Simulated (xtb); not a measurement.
# GeN2H4Cl2 (Ge(NH2)2Cl2) at 3 levels

Wanted: a comparison of 3 runs (GFN2-xTB, GFN0-xTB, GFN1-xTB) of GeN2H4Cl2 (Ge(NH2)2Cl2). 

The results are computed with xtb 6.7.1.

5 further runs of the same task are left out: 5 set aside as unsound or not needed.

## Step 1: Starting point

GeN2H4Cl2: 9 atoms, total charge 0, spin state singlet. As SMILES, `[NH2][Ge]([NH2])([Cl])[Cl]`. The N2–H4 distance was set to 1.818 Å, away from the relaxed value. At this shape a bond of the SMILES string is far longer than usual.

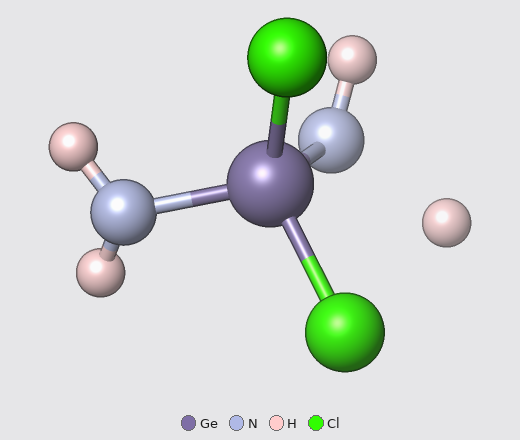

Viewed from a chosen angle; germanium purple, nitrogen light blue, hydrogen pink, chlorine green.

## Step 2: Energy and forces at GFN2-xTB (run 1)

mol.xyz

```xyz
9

Ge    -0.02483100     0.60556100    -0.67612400
N      0.12078900     0.56034100     1.15498600
H     -0.11540100     1.41834100     1.63279600
H     -0.74177000    -0.81260000     1.97771000
N      1.56766900     0.60880100    -1.54762400
H      2.16448900    -0.18812900    -1.38168400
H      2.11959900     1.45106100    -1.47465400
Cl    -1.00342100     2.37299100    -1.29325400
Cl    -1.02016100    -1.13466900    -1.31746400
```

Command:

```console
$ xtb mol.xyz --grad --gfn 2 | tee run.log
```

Standard output:

```text
* xtb version 6.7.1
[...]
          :  # basis functions                  42          :
[...]
          :  # electrons                        32          :
[...]
          :  Hamiltonian                  GFN2-xTB          :
[...]
          :  net charge                          0          :
          :  unpaired electrons                  0          :
[...]
   *** convergence criteria satisfied after 15 iterations ***
[...]
         ::                     SUMMARY                     ::
         :::::::::::::::::::::::::::::::::::::::::::::::::::::
         :: total energy             -18.899487018772 Eh    ::
         :: gradient norm              0.089358759404 Eh/a0 ::
         :: HOMO-LUMO gap              1.817530748697 eV    ::
         ::.................................................::
         :: SCC energy               -18.975098997193 Eh    ::
         :: -> isotropic ES            0.015390306124 Eh    ::
         :: -> anisotropic ES          0.001637934340 Eh    ::
         :: -> anisotropic XC          0.007656173151 Eh    ::
         :: -> dispersion             -0.007318528925 Eh    ::
         :: repulsion energy           0.075611978421 Eh    ::
         :: add. restraining           0.000000000000 Eh    ::
         :: total charge               0.000000000000 e     ::
         :::::::::::::::::::::::::::::::::::::::::::::::::::::
[...]
        16        2.0000           -0.4046289             -11.0105 (HOMO)
        17                         -0.3378358              -9.1930 (LUMO)
[...]
     #   Z          covCN         q      C6AA      α(0)
     1  32 Ge       3.300     0.333   181.394    25.003
     2   7 N        1.692    -0.306    28.623     7.907
     3   1 H        0.861     0.181     1.207     1.721
     4   1 H        0.000     0.135     3.725     3.529
     5   7 N        2.553    -0.359    29.274     8.035
     6   1 H        0.861     0.179     1.222     1.732
     7   1 H        0.861     0.179     1.220     1.730
     8  17 Cl       0.817    -0.175   104.539    15.641
     9  17 Cl       0.817    -0.168   104.320    15.625
[...]
molecular dipole:
                 x           y           z       tot (Debye)
 q only:        0.724      -0.074       0.901
   full:        0.715       0.139       0.817       2.781
molecular quadrupole (traceless):
[...]
          | TOTAL ENERGY              -18.899487018772 Eh   |
          | GRADIENT NORM               0.089358759404 Eh/α |
          | HOMO-LUMO GAP               1.817530748697 eV   |
           -------------------------------------------------
[...]
```

Standard error:

```text
normal termination of xtb
```

It took 0.029 s on 1 thread of AMD EPYC 9R45 (Zen 5), shared host.

## Step 3: Energy and forces at GFN0-xTB (run 2)

input.xyz

```xyz
9

Ge    -0.02483100     0.60556100    -0.67612400
N      0.12078900     0.56034100     1.15498600
H     -0.11540100     1.41834100     1.63279600
H     -0.74177000    -0.81260000     1.97771000
N      1.56766900     0.60880100    -1.54762400
H      2.16448900    -0.18812900    -1.38168400
H      2.11959900     1.45106100    -1.47465400
Cl    -1.00342100     2.37299100    -1.29325400
Cl    -1.02016100    -1.13466900    -1.31746400
```

Command:

```console
$ xtb input.xyz --gfn 0 --grad -P 1 > xtb.out 2> xtb.err
```

Standard output:

```text
* xtb version 6.7.1
[...]
          :  # basis functions                  46          :
[...]
          :  # electrons                        32          :
[...]
 Zeroth order Hamiltonian       ...        0 min,  0.000 sec ( 13.895%)
[...]
         ::                     SUMMARY                     ::
         :::::::::::::::::::::::::::::::::::::::::::::::::::::
         :: total energy             -18.624145939229 Eh    ::
         :: gradient norm              0.087911047004 Eh/a0 ::
         :: HOMO-LUMO gap              1.723456037890 eV    ::
         ::.................................................::
         :: H0 energy                -18.424952205898 Eh    ::
         :: repulsion energy           0.090140750565 Eh    ::
         :: electrostat energy        -0.286245853148 Eh    ::
         :: -> Gsolv                   0.000000000000 Eh    ::
         ::    -> Gsasa                0.000000000000 Eh    ::
         ::    -> Gshift               0.000000000000 Eh    ::
         :: dispersion energy         -0.003088630749 Eh    ::
         :: short-range corr.          0.000000000000 Eh    ::
         :: add. restraining           0.000000000000 Eh    ::
         :: total charge              -0.000000000000 e     ::
         :::::::::::::::::::::::::::::::::::::::::::::::::::::
[...]
        16        2.0000           -0.4415282             -12.0146 (HOMO)
        17                         -0.3781923             -10.2911 (LUMO)
[...]
     #   Z          covCN         q      C6AA      α(0)
     1  32 Ge       3.300     0.919   182.380    24.899
     2   7 N        1.692    -1.008    55.532    11.051
     3   1 H        0.861     0.474     0.366     0.947
     4   1 H        0.000     0.223     2.467     2.872
     5   7 N        2.553    -1.141    58.527    11.452
     6   1 H        0.861     0.458     0.387     0.974
     7   1 H        0.861     0.450     0.399     0.989
     8  17 Cl       0.817    -0.196   103.238    15.531
     9  17 Cl       0.817    -0.177   102.630    15.485
[...]
          | TOTAL ENERGY              -18.624145939229 Eh   |
          | GRADIENT NORM               0.087911047004 Eh/α |
          | HOMO-LUMO GAP               1.723456037890 eV   |
           -------------------------------------------------
[...]
```

Standard error:

```text
normal termination of xtb
```

Run time: 0.025 s. Hardware: 1 thread of AMD EPYC 9R45 (Zen 5), shared host.

## Step 4: Energy and gradient at GFN1-xTB (run 3)

.CHRG

```
0
```

.UHF

```
0
```

start.xyz

```xyz
9

Ge    -0.02483     0.60556    -0.67612
N      0.12079     0.56034     1.15499
H     -0.11540     1.41834     1.63280
H     -0.74177    -0.81260     1.97771
N      1.56767     0.60880    -1.54762
H      2.16449    -0.18813    -1.38168
H      2.11960     1.45106    -1.47465
Cl    -1.00342     2.37299    -1.29325
Cl    -1.02016    -1.13467    -1.31746
```

Command:

```console
$ xtb start.xyz --gfn 1 --grad | tee xtb.out
```

Standard output:

```text
* xtb version 6.7.1
[...]
          :  # basis functions                  46          :
[...]
          :  # electrons                        32          :
[...]
          :  Hamiltonian                  GFN1-xTB          :
[...]
          :  net charge                          0          :
          :  unpaired electrons                  0          :
[...]
   *** convergence criteria satisfied after 12 iterations ***
[...]
         ::                     SUMMARY                     ::
         :::::::::::::::::::::::::::::::::::::::::::::::::::::
         :: total energy             -18.723677159562 Eh    ::
         :: gradient norm              0.098354550596 Eh/a0 ::
         :: HOMO-LUMO gap              2.190760613867 eV    ::
         ::.................................................::
         :: SCC energy               -18.803681081907 Eh    ::
         :: -> electrostatic           0.045330723125 Eh    ::
         :: repulsion energy           0.084132314360 Eh    ::
         :: dispersion energy         -0.004128392015 Eh    ::
         :: halogen bond corr.         0.000000000000 Eh    ::
         :: add. restraining           0.000000000000 Eh    ::
         :: total charge              -0.000000000000 e     ::
         :::::::::::::::::::::::::::::::::::::::::::::::::::::
[...]
        16        2.0000           -0.4051130             -11.0237 (HOMO)
        17                         -0.3246040              -8.8329 (LUMO)
[...]
     #   Z sym  total        # sym  WBO       # sym  WBO       # sym  WBO
 ---------------------------------------------------------------------------
     1  32 Ge   4.589 --     9 Cl   1.198     8 Cl   1.174     2 N    1.046
                             5 N    1.028
     2   7 N    3.000 --     1 Ge   1.046     3 H    0.941     4 H    0.837
     3   1 H    0.973 --     2 N    0.941
     4   1 H    0.991 --     2 N    0.837
     5   7 N    3.090 --     1 Ge   1.028     7 H    0.937     6 H    0.937
     6   1 H    0.963 --     5 N    0.937
     7   1 H    0.964 --     5 N    0.937
     8  17 Cl   1.354 --     1 Ge   1.174
     9  17 Cl   1.365 --     1 Ge   1.198
 ---------------------------------------------------------------------------
[...]
          | TOTAL ENERGY              -18.723677159562 Eh   |
          | GRADIENT NORM               0.098354550596 Eh/α |
          | HOMO-LUMO GAP               2.190760613867 eV   |
           -------------------------------------------------
[...]
```

Standard error:

```text
normal termination of xtb
```

Wall time 0.025 s (1 thread of AMD EPYC 9R45 (Zen 5), shared host).

## Step 5: The series

```tsv
run	level	energy (Eh)	dipole moment (D)	HOMO energy (eV)	LUMO energy (eV)	wall time
1	GFN2-xTB	-18.899487	2.78	-11.01	-9.19	0.029 s
2	GFN0-xTB	-18.624146	1.68	-12.01	-10.29	0.025 s
3	GFN1-xTB	-18.723677	3.21	-11.02	-8.83	0.025 s
```

## Step 6: Outcome

| quantity | value |
| --- | --- |
| run 3: total energy | -18.72368 Eh |
| run 3: dipole moment | 3.21 D |
| run 3: HOMO energy | -11.02 eV |
| run 3: LUMO energy | -8.83 eV |
| run 3: HOMO–LUMO gap | 2.19 eV |
| run 3: dispersion energy | -10.84 kJ/mol |
| run 3: largest force on an atom | 3.837 eV/Å |

In words: The dipole moment (its size) runs from 1.68 D (GFN0-xTB) to 3.21 D (GFN1-xTB). The HOMO–LUMO gap runs from 1.72 eV (GFN0-xTB) to 2.19 eV (GFN1-xTB). Force-field and semi-empirical energies have zeros of their own, so their totals don't compare. All runs together took 0.079 s, the longest 0.029 s.
